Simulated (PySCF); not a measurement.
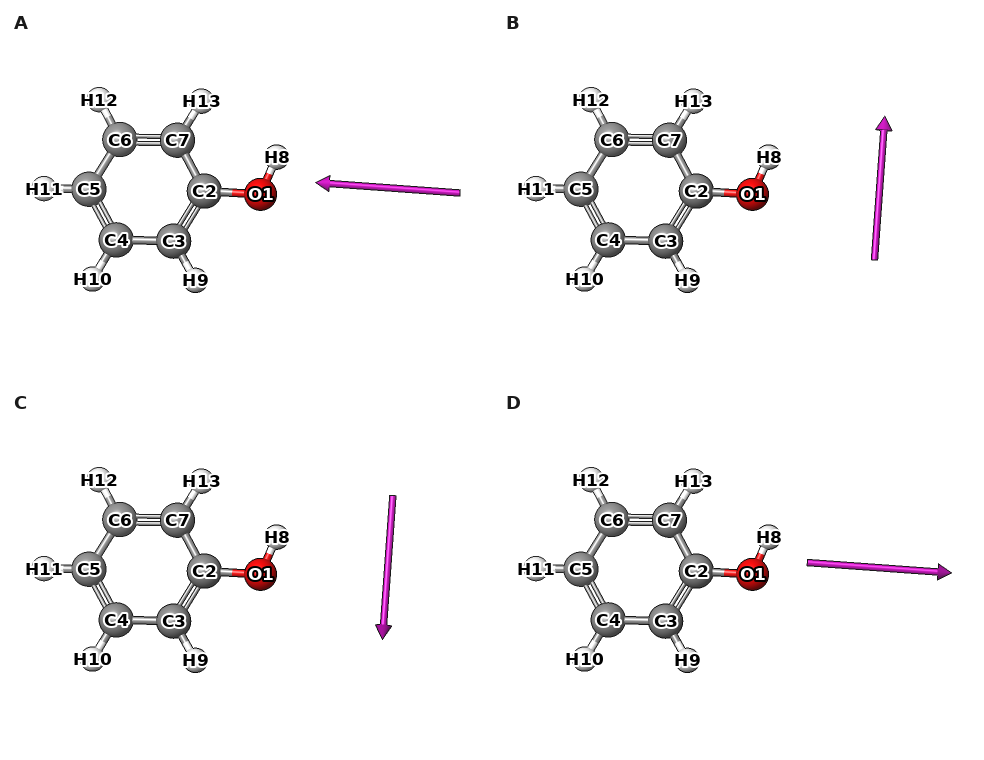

The same molecule four times, each with an arrow. The computed structure is the end point of a PBE0-D3(BJ)/def2-TZVP optimisation. No frequency run is at hand to confirm it as a minimum. Level of theory: B97-2/pcJ-2, gas phase (PySCF 2.14.0).

Which arrow points along the dipole moment, from the negative to the positive end?

Answer. B. The dipole moment is 1.30 D; it points from the side of H9, H10 to the side of H12, H13 (the outermost atoms at the two ends).

The B97-2/pcJ-2 indirect spin-spin coupling run behind this (13 atoms in its input) took 2.7 min on 2 threads of Intel Xeon at 2.5 GHz, with a peak memory of 3 GiB. The host was shared with other jobs, which can slow a run.
